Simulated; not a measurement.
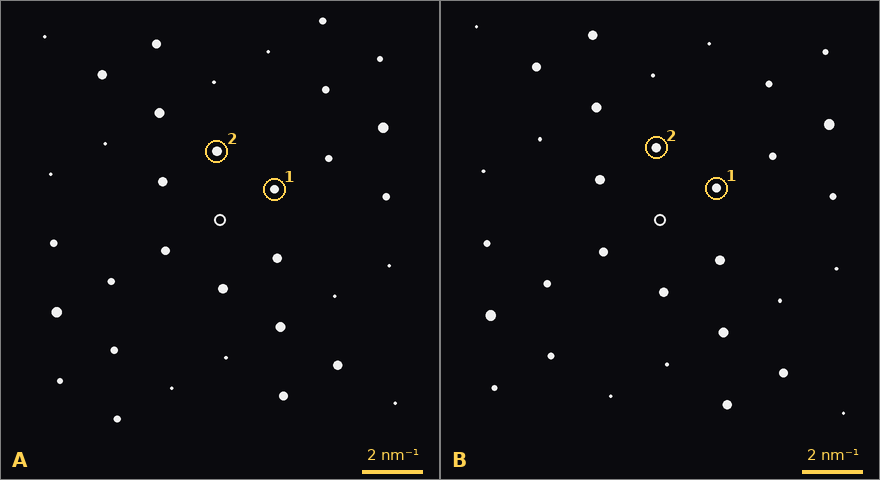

Kinematic electron diffraction patterns (120 kV, B = 0.5 Å², same scale) along [111] of the run's own cell, for the start and the end of one relaxation of Na3Te with DFT PBE, scalar-relativistic, plane waves, PAW. k mesh 12×12×4. The start is a generated model structure, and the relaxation ends in the nearest stationary point of its symmetry, not necessarily the ground state. Spot 1 is -1 1 0 and spot 2 is -1 0 1 in both.

Start structure:

```
Na Te
1.0
     5.25810    0.00000    0.00000
    -2.62905    4.55365    0.00000
     0.00000    0.00000    9.18604
Na Te
6 2
Direct
  0.00000 0.00000 0.25000
  0.00000 0.00000 0.75000
  0.33333 0.66667 0.58330
  0.66667 0.33333 0.08330
  0.33333 0.66667 0.91670
  0.66667 0.33333 0.41670
  0.33333 0.66667 0.25000
  0.66667 0.33333 0.75000
```

Q: Which pattern belongs to the start structure, and which to the relaxed one?

A: B is the start: its cell gives d(1) = 4.554 Å, d(2) = 4.080 Å and an angle of 63.4°. A is the relaxed structure, with d(1) = 4.722 Å (+3.7 %), d(2) = 4.280 Å (+4.9 %) and 63.1°.

Q: What did the relaxation do to the structure and the energy?

A: The volume changed by +18.6 % to 32.59 Å³ an atom; with the mean shift removed, the atoms moved by up to 0.10 Å relative to the cell (Na most); the space group stayed P6_3/mmc (No. 194); the free energy fell by 53 meV an atom. Relaxed cell: a = 5.453 Å, b = 5.453 Å, c = 10.126 Å, α = 90.00°, β = 90.00°, γ = 120.00°.

Run time: the PBE cell relaxation behind this (8 atoms in its input) needed 3.7 min on one thread of AMD EPYC 7B13 (Zen 3), with a peak memory of 0.86 GiB. Command: `dft run input.yaml --threads 1 --pin off --max-ram 2560MiB --backend cpu --events-out ev --progress --plain --runs-dir out`. The host was shared, and the program was a development build.
